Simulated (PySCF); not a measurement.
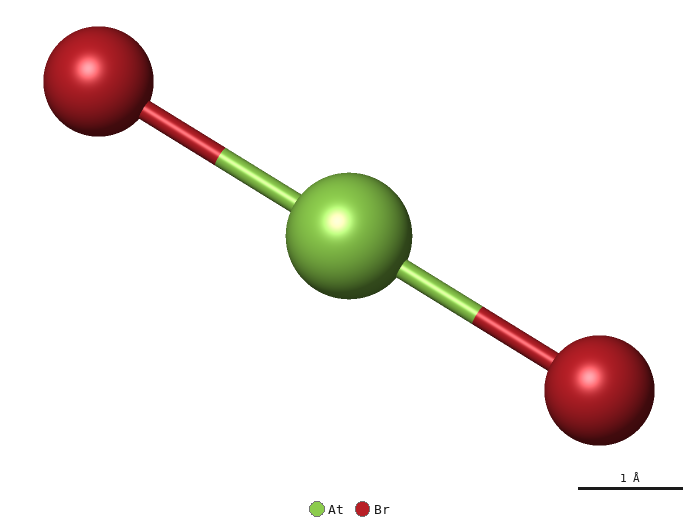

Simulated data, not a measurement (program: PySCF).

State: charge −1, singlet.

Identify the structure.

The species is AtBr₂⁻. This geometry has D∞h symmetry. All atoms lie on one line. Coordination: 1 At linear.

Cost: the PySCF run behind this (3 atoms in its input) needed 18 s (wall time) on 4 threads (processor not recorded).
